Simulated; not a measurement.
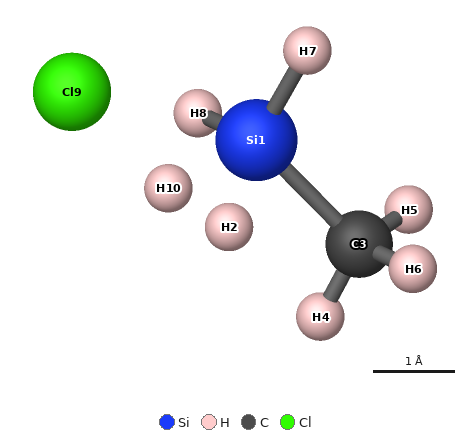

Fig. 1: The starting structure (ball-and-stick view, seen at a tilt; atoms are numbered from 1 in the order of the input).

# Run report: CH7ClSi, molecular dynamics (part 1 of 3)

The run: molecular dynamics of CH7ClSi. Method and program: RKS r2SCAN/6-31G*.

It belongs to a series of runs on one base structure; here: dynamics from the highest image of the converged band. Figures and captions count atoms from 1; the log counts them from 0 in places.

What the program printed
```
Engine: dft, x86_64-unknown-linux-gnu
Functional definition: r2SCAN
  parameter k0 = 0.174
  parameter k1 = 0.065
  parameter a1 = 4.9479
  exchange = r2scan_x(k0 = k0, k1 = k1, a1 = a1)
  correlation = r2scan_c
920 factors; their error is unknown
mean field evaluation 1: about -21541.6998 eV, gradient 4.4e1 eV
mean field evaluation 2: about -21537.3438 eV, gradient 5.6e1 eV
mean field evaluation 4: about -21546.3199 eV, gradient 2.0e0 eV
mean field evaluation 8: about -21546.3330 eV, gradient 3.5e-2 eV
mean field evaluation 16: about -21546.2730 eV, gradient 1.2e-5 eV
mean field -21546.27296211 eV, -791.8109267692 hartree, gradient 1.3e-5 eV, S^2 0.000000; 0 other end points of the search recorded, 0 dependent functions left out
the calculation of the forces begins
reference -21546.27297044 eV, -791.8109270751 hartree; 22, 22 occupied and 45, 45 virtual orbitals, 920 factors
md step     0: t =     0.00 fs  T =   300.0 K  F+E_penalty+E_count = -21546.27296211 eV  E_kin = 0.310224 eV  conserved = -21545.96273811 eV  (26 SCF iters)
these checks for a lower state are left out or cut short: starts, cluster_reference, orbital_swaps, neighbouring_geometries, increment
920 factors; their error is unknown
mean field -21546.26797227 eV, -791.8107433960 hartree, gradient 2.5e-5 eV, S^2 0.000000; 0 other end points of the search recorded, 0 dependent functions left out
the calculation of the forces begins
reference -21546.26798059 eV, -791.8107437017 hartree; 22, 22 occupied and 45, 45 virtual orbitals, 920 factors
md step     1: t =     0.50 fs  T =   295.2 K  F+E_penalty+E_count = -21546.26797227 eV  E_kin = 0.305278 eV  conserved = -21545.96269450 eV  (28 SCF iters)
[... from here on the SCF iterations and repeated set-up lines of each step are left out, up to the last step ...]
md step     2: t =     1.00 fs  T =   281.3 K  F+E_penalty+E_count = -21546.25340132 eV  E_kin = 0.290847 eV  conserved = -21545.96255405 eV  (28 SCF iters)
md step     3: t =     1.50 fs  T =   260.3 K  F+E_penalty+E_count = -21546.23148227 eV  E_kin = 0.269130 eV  conserved = -21545.96235250 eV  (28 SCF iters)
md step     4: t =     2.00 fs  T =   235.2 K  F+E_penalty+E_count = -21546.20540033 eV  E_kin = 0.243256 eV  conserved = -21545.96214392 eV  (28 SCF iters)
md step     5: t =     2.50 fs  T =   209.3 K  F+E_penalty+E_count = -21546.17845335 eV  E_kin = 0.216472 eV  conserved = -21545.96198154 eV  (28 SCF iters)
md step     6: t =     3.00 fs  T =   185.0 K  F+E_penalty+E_count = -21546.15323350 eV  E_kin = 0.191338 eV  conserved = -21545.96189561 eV  (28 SCF iters)
md step     7: t =     3.50 fs  T =   163.7 K  F+E_penalty+E_count = -21546.13115625 eV  E_kin = 0.169274 eV  conserved = -21545.96188273 eV  (28 SCF iters)
md step     8: t =     4.00 fs  T =   145.6 K  F+E_penalty+E_count = -21546.11249807 eV  E_kin = 0.150585 eV  conserved = -21545.96191289 eV  (28 SCF iters)
md step     9: t =     4.50 fs  T =   130.4 K  F+E_penalty+E_count = -21546.09684358 eV  E_kin = 0.134895 eV  conserved = -21545.96194844 eV  (30 SCF iters)
md step    10: t =     5.00 fs  T =   117.7 K  F+E_penalty+E_count = -21546.08365862 eV  E_kin = 0.121696 eV  conserved = -21545.96196302 eV  (30 SCF iters)
md step    11: t =     5.50 fs  T =   107.1 K  F+E_penalty+E_count = -21546.07270476 eV  E_kin = 0.110754 eV  conserved = -21545.96195032 eV  (29 SCF iters)
md step    12: t =     6.00 fs  T =    98.9 K  F+E_penalty+E_count = -21546.06415710 eV  E_kin = 0.102237 eV  conserved = -21545.96192054 eV  (30 SCF iters)
md step    13: t =     6.50 fs  T =    93.4 K  F+E_penalty+E_count = -21546.05846145 eV  E_kin = 0.096569 eV  conserved = -21545.96189203 eV  (30 SCF iters)
md step    14: t =     7.00 fs  T =    91.1 K  F+E_penalty+E_count = -21546.05606070 eV  E_kin = 0.094179 eV  conserved = -21545.96188161 eV  (29 SCF iters)
md step    15: t =     7.50 fs  T =    92.1 K  F+E_penalty+E_count = -21546.05713281 eV  E_kin = 0.095234 eV  conserved = -21545.96189894 eV  (29 SCF iters)
md step    16: t =     8.00 fs  T =    96.2 K  F+E_penalty+E_count = -21546.06143306 eV  E_kin = 0.099488 eV  conserved = -21545.96194466 eV  (29 SCF iters)
md step    17: t =     8.50 fs  T =   102.8 K  F+E_penalty+E_count = -21546.06827436 eV  E_kin = 0.106263 eV  conserved = -21545.96201138 eV  (29 SCF iters)
md step    18: t =     9.00 fs  T =   110.8 K  F+E_penalty+E_count = -21546.07663221 eV  E_kin = 0.114545 eV  conserved = -21545.96208726 eV  (26 SCF iters)
md step    19: t =     9.50 fs  T =   119.1 K  F+E_penalty+E_count = -21546.08533001 eV  E_kin = 0.123171 eV  conserved = -21545.96215863 eV  (29 SCF iters)
md step    20: t =    10.00 fs  T =   126.7 K  F+E_penalty+E_count = -21546.09326097 eV  E_kin = 0.131050 eV  conserved = -21545.96221098 eV  (28 SCF iters)
md step    21: t =    10.50 fs  T =   132.9 K  F+E_penalty+E_count = -21546.09961595 eV  E_kin = 0.137384 eV  conserved = -21545.96223240 eV  (29 SCF iters)
md step    22: t =    11.00 fs  T =   137.2 K  F+E_penalty+E_count = -21546.10407675 eV  E_kin = 0.141861 eV  conserved = -21545.96221576 eV  (30 SCF iters)
md step    23: t =    11.50 fs  T =   140.0 K  F+E_penalty+E_count = -21546.10692692 eV  E_kin = 0.144764 eV  conserved = -21545.96216308 eV  (29 SCF iters)
md step    24: t =    12.00 fs  T =   142.1 K  F+E_penalty+E_count = -21546.10900806 eV  E_kin = 0.146918 eV  conserved = -21545.96208999 eV  (29 SCF iters)
md step    25: t =    12.50 fs  T =   144.5 K  F+E_penalty+E_count = -21546.11146158 eV  E_kin = 0.149436 eV  conserved = -21545.96202522 eV  (28 SCF iters)
md step    26: t =    13.00 fs  T =   148.2 K  F+E_penalty+E_count = -21546.11527685 eV  E_kin = 0.153276 eV  conserved = -21545.96200051 eV  (29 SCF iters)
md step    27: t =    13.50 fs  T =   153.5 K  F+E_penalty+E_count = -21546.12080477 eV  E_kin = 0.158771 eV  conserved = -21545.96203391 eV  (29 SCF iters)
md step    28: t =    14.00 fs  T =   159.9 K  F+E_penalty+E_count = -21546.12748772 eV  E_kin = 0.165371 eV  conserved = -21545.96211663 eV  (29 SCF iters)
md step    29: t =    14.50 fs  T =   166.1 K  F+E_penalty+E_count = -21546.13399744 eV  E_kin = 0.171782 eV  conserved = -21545.96221514 eV  (28 SCF iters)
md step    30: t =    15.00 fs  T =   170.7 K  F+E_penalty+E_count = -21546.13875736 eV  E_kin = 0.176472 eV  conserved = -21545.96228573 eV  (29 SCF iters)
md step    31: t =    15.50 fs  T =   172.4 K  F+E_penalty+E_count = -21546.14061396 eV  E_kin = 0.178318 eV  conserved = -21545.96229576 eV  (29 SCF iters)
md step    32: t =    16.00 fs  T =   171.3 K  F+E_penalty+E_count = -21546.13934569 eV  E_kin = 0.177109 eV  conserved = -21545.96223686 eV  (29 SCF iters)
md step    33: t =    16.50 fs  T =   168.0 K  F+E_penalty+E_count = -21546.13581241 eV  E_kin = 0.173689 eV  conserved = -21545.96212360 eV  (30 SCF iters)
md step    34: t =    17.00 fs  T =   164.2 K  F+E_penalty+E_count = -21546.13173985 eV  E_kin = 0.169754 eV  conserved = -21545.96198589 eV  (29 SCF iters)
md step    35: t =    17.50 fs  T =   161.9 K  F+E_penalty+E_count = -21546.12925934 eV  E_kin = 0.167402 eV  conserved = -21545.96185771 eV  (29 SCF iters)
md step    36: t =    18.00 fs  T =   163.0 K  F+E_penalty+E_count = -21546.13037096 eV  E_kin = 0.168602 eV  conserved = -21545.96176867 eV  (27 SCF iters)
md step    37: t =    18.50 fs  T =   169.0 K  F+E_penalty+E_count = -21546.13646792 eV  E_kin = 0.174729 eV  conserved = -21545.96173884 eV  (28 SCF iters)
md step    38: t =    19.00 fs  T =   180.1 K  F+E_penalty+E_count = -21546.14800970 eV  E_kin = 0.186233 eV  conserved = -21545.96177642 eV  (29 SCF iters)
md step    39: t =    19.50 fs  T =   195.8 K  F+E_penalty+E_count = -21546.16438755 eV  E_kin = 0.202511 eV  conserved = -21545.96187668 eV  (28 SCF iters)
md step    40: t =    20.00 fs  T =   214.7 K  F+E_penalty+E_count = -21546.18400097 eV  E_kin = 0.221979 eV  conserved = -21545.96202192 eV  (28 SCF iters)
md step    41: t =    20.50 fs  T =   234.4 K  F+E_penalty+E_count = -21546.20454464 eV  E_kin = 0.242362 eV  conserved = -21545.96218250 eV  (28 SCF iters)
md step    42: t =    21.00 fs  T =   252.6 K  F+E_penalty+E_count = -21546.22348121 eV  E_kin = 0.261160 eV  conserved = -21545.96232133 eV  (28 SCF iters)
md step    43: t =    21.50 fs  T =   267.1 K  F+E_penalty+E_count = -21546.23862789 eV  E_kin = 0.276226 eV  conserved = -21545.96240160 eV  (28 SCF iters)
md step    44: t =    22.00 fs  T =   276.9 K  F+E_penalty+E_count = -21546.24872628 eV  E_kin = 0.286328 eV  conserved = -21545.96239876 eV  (28 SCF iters)
md step    45: t =    22.50 fs  T =   281.9 K  F+E_penalty+E_count = -21546.25381305 eV  E_kin = 0.291501 eV  conserved = -21545.96231221 eV  (29 SCF iters)
md step    46: t =    23.00 fs  T =   283.4 K  F+E_penalty+E_count = -21546.25521915 eV  E_kin = 0.293050 eV  conserved = -21545.96216941 eV  (28 SCF iters)
md step    47: t =    23.50 fs  T =   283.5 K  F+E_penalty+E_count = -21546.25514089 eV  E_kin = 0.293123 eV  conserved = -21545.96201765 eV  (28 SCF iters)
md step    48: t =    24.00 fs  T =   284.3 K  F+E_penalty+E_count = -21546.25592116 eV  E_kin = 0.294018 eV  conserved = -21545.96190329 eV  (28 SCF iters)
md step    49: t =    24.50 fs  T =   287.7 K  F+E_penalty+E_count = -21546.25934969 eV  E_kin = 0.297499 eV  conserved = -21545.96185029 eV  (29 SCF iters)
md step    50: t =    25.00 fs  T =   294.4 K  F+E_penalty+E_count = -21546.26629891 eV  E_kin = 0.304448 eV  conserved = -21545.96185103 eV  (28 SCF iters)
md step    51: t =    25.50 fs  T =   304.6 K  F+E_penalty+E_count = -21546.27682802 eV  E_kin = 0.314952 eV  conserved = -21545.96187651 eV  (28 SCF iters)
md step    52: t =    26.00 fs  T =   317.9 K  F+E_penalty+E_count = -21546.29061852 eV  E_kin = 0.328724 eV  conserved = -21545.96189491 eV  (29 SCF iters)
md step    53: t =    26.50 fs  T =   334.2 K  F+E_penalty+E_count = -21546.30745744 eV  E_kin = 0.345569 eV  conserved = -21545.96188843 eV  (28 SCF iters)
md step    54: t =    27.00 fs  T =   353.6 K  F+E_penalty+E_count = -21546.32751658 eV  E_kin = 0.365658 eV  conserved = -21545.96185840 eV  (29 SCF iters)
md step    55: t =    27.50 fs  T =   376.7 K  F+E_penalty+E_count = -21546.35133573 eV  E_kin = 0.389513 eV  conserved = -21545.96182255 eV  (30 SCF iters)
md step    56: t =    28.00 fs  T =   404.0 K  F+E_penalty+E_count = -21546.37956141 eV  E_kin = 0.417758 eV  conserved = -21545.96180362 eV  (27 SCF iters)
md step    57: t =    28.50 fs  T =   435.9 K  F+E_penalty+E_count = -21546.41258906 eV  E_kin = 0.450767 eV  conserved = -21545.96182194 eV  (28 SCF iters)
md step    58: t =    29.00 fs  T =   472.3 K  F+E_penalty+E_count = -21546.45025814 eV  E_kin = 0.488374 eV  conserved = -21545.96188410 eV  (29 SCF iters)
md step    59: t =    29.50 fs  T =   512.3 K  F+E_penalty+E_count = -21546.49175635 eV  E_kin = 0.529779 eV  conserved = -21545.96197721 eV  (28 SCF iters)
md step    60: t =    30.00 fs  T =   554.9 K  F+E_penalty+E_count = -21546.53583107 eV  E_kin = 0.573764 eV  conserved = -21545.96206732 eV  (29 SCF iters)
md step    61: t =    30.50 fs  T =   598.8 K  F+E_penalty+E_count = -21546.58130058 eV  E_kin = 0.619186 eV  conserved = -21545.96211495 eV  (28 SCF iters)
md step    62: t =    31.00 fs  T =   643.6 K  F+E_penalty+E_count = -21546.62760923 eV  E_kin = 0.665499 eV  conserved = -21545.96211012 eV  (29 SCF iters)
md step    63: t =    31.50 fs  T =   689.4 K  F+E_penalty+E_count = -21546.67494155 eV  E_kin = 0.712850 eV  conserved = -21545.96209109 eV  (29 SCF iters)
md step    64: t =    32.00 fs  T =   736.4 K  F+E_penalty+E_count = -21546.72364912 eV  E_kin = 0.761535 eV  conserved = -21545.96211418 eV  (28 SCF iters)
md step    65: t =    32.50 fs  T =   784.5 K  F+E_penalty+E_count = -21546.77341392 eV  E_kin = 0.811213 eV  conserved = -21545.96220118 eV  (28 SCF iters)
md step    66: t =    33.00 fs  T =   832.3 K  F+E_penalty+E_count = -21546.82294281 eV  E_kin = 0.860636 eV  conserved = -21545.96230697 eV  (28 SCF iters)
md step    67: t =    33.50 fs  T =   878.4 K  F+E_penalty+E_count = -21546.87065544 eV  E_kin = 0.908305 eV  conserved = -21545.96235084 eV  (29 SCF iters)
md step    68: t =    34.00 fs  T =   922.2 K  F+E_penalty+E_count = -21546.91589426 eV  E_kin = 0.953607 eV  conserved = -21545.96228762 eV  (29 SCF iters)
md step    69: t =    34.50 fs  T =   964.6 K  F+E_penalty+E_count = -21546.95960233 eV  E_kin = 0.997455 eV  conserved = -21545.96214770 eV  (28 SCF iters)
md step    70: t =    35.00 fs  T =  1007.5 K  F+E_penalty+E_count = -21547.00387478 eV  E_kin = 1.041860 eV  conserved = -21545.96201514 eV  (28 SCF iters)
md step    71: t =    35.50 fs  T =  1052.8 K  F+E_penalty+E_count = -21547.05068573 eV  E_kin = 1.088711 eV  conserved = -21545.96197504 eV  (29 SCF iters)
md step    72: t =    36.00 fs  T =  1101.0 K  F+E_penalty+E_count = -21547.10060093 eV  E_kin = 1.138539 eV  conserved = -21545.96206203 eV  (29 SCF iters)
md step    73: t =    36.50 fs  T =  1150.7 K  F+E_penalty+E_count = -21547.15221681 eV  E_kin = 1.189965 eV  conserved = -21545.96225166 eV  (29 SCF iters)
md step    74: t =    37.00 fs  T =  1199.2 K  F+E_penalty+E_count = -21547.20252234 eV  E_kin = 1.240047 eV  conserved = -21545.96247505 eV  (29 SCF iters)
md step    75: t =    37.50 fs  T =  1243.1 K  F+E_penalty+E_count = -21547.24804835 eV  E_kin = 1.285432 eV  conserved = -21545.96261607 eV  (28 SCF iters)
md step    76: t =    38.00 fs  T =  1280.2 K  F+E_penalty+E_count = -21547.28649194 eV  E_kin = 1.323867 eV  conserved = -21545.96262493 eV  (29 SCF iters)
md step    77: t =    38.50 fs  T =  1310.7 K  F+E_penalty+E_count = -21547.31778123 eV  E_kin = 1.355323 eV  conserved = -21545.96245838 eV  (29 SCF iters)
md step    78: t =    39.00 fs  T =  1336.8 K  F+E_penalty+E_count = -21547.34448699 eV  E_kin = 1.382308 eV  conserved = -21545.96217850 eV  (29 SCF iters)
md step    79: t =    39.50 fs  T =  1362.5 K  F+E_penalty+E_count = -21547.37084841 eV  E_kin = 1.408920 eV  conserved = -21545.96192881 eV  (29 SCF iters)
md step    80: t =    40.00 fs  T =  1391.4 K  F+E_penalty+E_count = -21547.40063586 eV  E_kin = 1.438803 eV  conserved = -21545.96183288 eV  (29 SCF iters)
md step    81: t =    40.50 fs  T =  1425.0 K  F+E_penalty+E_count = -21547.43540069 eV  E_kin = 1.473527 eV  conserved = -21545.96187332 eV  (28 SCF iters)
md step    82: t =    41.00 fs  T =  1462.7 K  F+E_penalty+E_count = -21547.47449943 eV  E_kin = 1.512521 eV  conserved = -21545.96197823 eV  (28 SCF iters)
md step    83: t =    41.50 fs  T =  1502.9 K  F+E_penalty+E_count = -21547.51624291 eV  E_kin = 1.554169 eV  conserved = -21545.96207430 eV  (29 SCF iters)
md step    84: t =    42.00 fs  T =  1544.3 K  F+E_penalty+E_count = -21547.55907056 eV  E_kin = 1.596942 eV  conserved = -21545.96212834 eV  (28 SCF iters)
md step    85: t =    42.50 fs  T =  1585.9 K  F+E_penalty+E_count = -21547.60205603 eV  E_kin = 1.639903 eV  conserved = -21545.96215270 eV  (29 SCF iters)
md step    86: t =    43.00 fs  T =  1627.0 K  F+E_penalty+E_count = -21547.64468851 eV  E_kin = 1.682489 eV  conserved = -21545.96219971 eV  (28 SCF iters)
md step    87: t =    43.50 fs  T =  1667.1 K  F+E_penalty+E_count = -21547.68620498 eV  E_kin = 1.723929 eV  conserved = -21545.96227644 eV  (29 SCF iters)
md step    88: t =    44.00 fs  T =  1704.9 K  F+E_penalty+E_count = -21547.72539777 eV  E_kin = 1.763040 eV  conserved = -21545.96235749 eV  (29 SCF iters)
md step    89: t =    44.50 fs  T =  1739.2 K  F+E_penalty+E_count = -21547.76090811 eV  E_kin = 1.798476 eV  conserved = -21545.96243166 eV  (29 SCF iters)
md step    90: t =    45.00 fs  T =  1768.9 K  F+E_penalty+E_count = -21547.79162490 eV  E_kin = 1.829193 eV  conserved = -21545.96243219 eV  (29 SCF iters)
md step    91: t =    45.50 fs  T =  1794.1 K  F+E_penalty+E_count = -21547.81752967 eV  E_kin = 1.855194 eV  conserved = -21545.96233534 eV  (28 SCF iters)
md step    92: t =    46.00 fs  T =  1816.1 K  F+E_penalty+E_count = -21547.84016657 eV  E_kin = 1.878015 eV  conserved = -21545.96215109 eV  (29 SCF iters)
md step    93: t =    46.50 fs  T =  1837.8 K  F+E_penalty+E_count = -21547.86236747 eV  E_kin = 1.900401 eV  conserved = -21545.96196672 eV  (29 SCF iters)
md step    94: t =    47.00 fs  T =  1861.7 K  F+E_penalty+E_count = -21547.88700434 eV  E_kin = 1.925125 eV  conserved = -21545.96187944 eV  (29 SCF iters)
md step    95: t =    47.50 fs  T =  1889.1 K  F+E_penalty+E_count = -21547.91541348 eV  E_kin = 1.953460 eV  conserved = -21545.96195349 eV  (28 SCF iters)
md step    96: t =    48.00 fs  T =  1919.0 K  F+E_penalty+E_count = -21547.94651499 eV  E_kin = 1.984385 eV  conserved = -21545.96212965 eV  (29 SCF iters)
md step    97: t =    48.50 fs  T =  1948.9 K  F+E_penalty+E_count = -21547.97765125 eV  E_kin = 2.015366 eV  conserved = -21545.96228554 eV  (28 SCF iters)
md step    98: t =    49.00 fs  T =  1976.8 K  F+E_penalty+E_count = -21548.00648756 eV  E_kin = 2.044173 eV  conserved = -21545.96231417 eV  (29 SCF iters)
md step    99: t =    49.50 fs  T =  2002.1 K  F+E_penalty+E_count = -21548.03253626 eV  E_kin = 2.070314 eV  conserved = -21545.96222251 eV  (29 SCF iters)
md step   100: t =    50.00 fs  T =  2026.1 K  F+E_penalty+E_count = -21548.05721424 eV  E_kin = 2.095139 eV  conserved = -21545.96207480 eV  (29 SCF iters)
md step   101: t =    50.50 fs  T =  2051.0 K  F+E_penalty+E_count = -21548.08282311 eV  E_kin = 2.120863 eV  conserved = -21545.96195981 eV  (29 SCF iters)
md step   102: t =    51.00 fs  T =  2078.4 K  F+E_penalty+E_count = -21548.11116900 eV  E_kin = 2.149225 eV  conserved = -21545.96194442 eV  (28 SCF iters)
md step   103: t =    51.50 fs  T =  2108.6 K  F+E_penalty+E_count = -21548.14254171 eV  E_kin = 2.180499 eV  conserved = -21545.96204228 eV  (28 SCF iters)
md step   104: t =    52.00 fs  T =  2140.3 K  F+E_penalty+E_count = -21548.17545512 eV  E_kin = 2.213236 eV  conserved = -21545.96221883 eV  (29 SCF iters)
md step   105: t =    52.50 fs  T =  2170.8 K  F+E_penalty+E_count = -21548.20719886 eV  E_kin = 2.244799 eV  conserved = -21545.96240022 eV  (28 SCF iters)
md step   106: t =    53.00 fs  T =  2197.6 K  F+E_penalty+E_count = -21548.23500701 eV  E_kin = 2.272503 eV  conserved = -21545.96250417 eV  (29 SCF iters)
md step   107: t =    53.50 fs  T =  2219.2 K  F+E_penalty+E_count = -21548.25733451 eV  E_kin = 2.294847 eV  conserved = -21545.96248702 eV  (29 SCF iters)
md step   108: t =    54.00 fs  T =  2235.9 K  F+E_penalty+E_count = -21548.27449433 eV  E_kin = 2.312109 eV  conserved = -21545.96238496 eV  (27 SCF iters)
md step   109: t =    54.50 fs  T =  2249.1 K  F+E_penalty+E_count = -21548.28806815 eV  E_kin = 2.325773 eV  conserved = -21545.96229519 eV  (29 SCF iters)
md step   110: t =    55.00 fs  T =  2260.2 K  F+E_penalty+E_count = -21548.29946183 eV  E_kin = 2.337176 eV  conserved = -21545.96228575 eV  (28 SCF iters)
md step   111: t =    55.50 fs  T =  2269.2 K  F+E_penalty+E_count = -21548.30888669 eV  E_kin = 2.346550 eV  conserved = -21545.96233672 eV  (28 SCF iters)
md step   112: t =    56.00 fs  T =  2275.7 K  F+E_penalty+E_count = -21548.31564561 eV  E_kin = 2.353275 eV  conserved = -21545.96237050 eV  (28 SCF iters)
md step   113: t =    56.50 fs  T =  2279.2 K  F+E_penalty+E_count = -21548.31926429 eV  E_kin = 2.356924 eV  conserved = -21545.96234069 eV  (29 SCF iters)
```

The r2SCAN/6-31G* dynamics run behind this (10 atoms in its input) took 5.9 min of wall time on one thread of AMD EPYC 9R45 (Zen 5), with a peak memory of 0.14 GiB. Command: `dft run input.yaml --threads 1 --pin off --max-ram 2048MiB --backend cpu --events-out ev --progress --plain --runs-dir out`. The host was shared, and the program was a development build.
